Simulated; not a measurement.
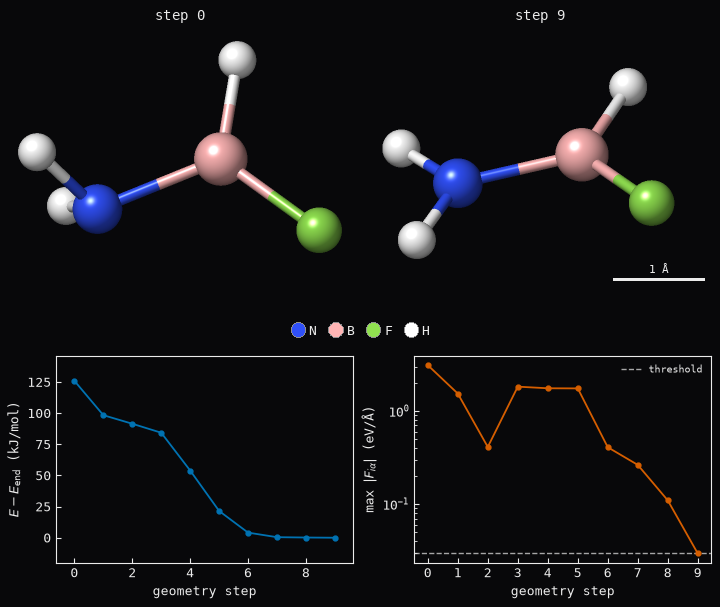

First and last geometry of a relaxation of BNH$_{3}$F (coarse preliminary run), with the history of the run. A ball-and-stick model, seen at a tilt.

Computed with RKS PBE-D4/def2-SVP. Set-up: force threshold 0.03 eV/Å; at most 250 steps.

> Did the run converge, and what did it change?

It converged. An H atom moves most after the best rigid fit: 0.99 Å. By element the largest moves are H 0.99 Å, F 0.58 Å, N 0.29 Å, B 0.07 Å. Some distances before and after: B–F 1.437 → 1.348 Å, B–N 1.465 → 1.401 Å, H–N 1.070 → 1.021 Å, B–H 1.177 → 1.218 Å. Among the angles between lasting bonds that change: B–N–H 109.4° → 122.4°, B–N–H 110.1° → 123.1°, H–N–H 104.6° → 114.5°. After 9 geometry steps the energy has fallen by 126.0 kJ/mol. The largest force component goes from 3.1 to 0.03 eV/Å. The run took of the order of 15 core-seconds on a shared host.
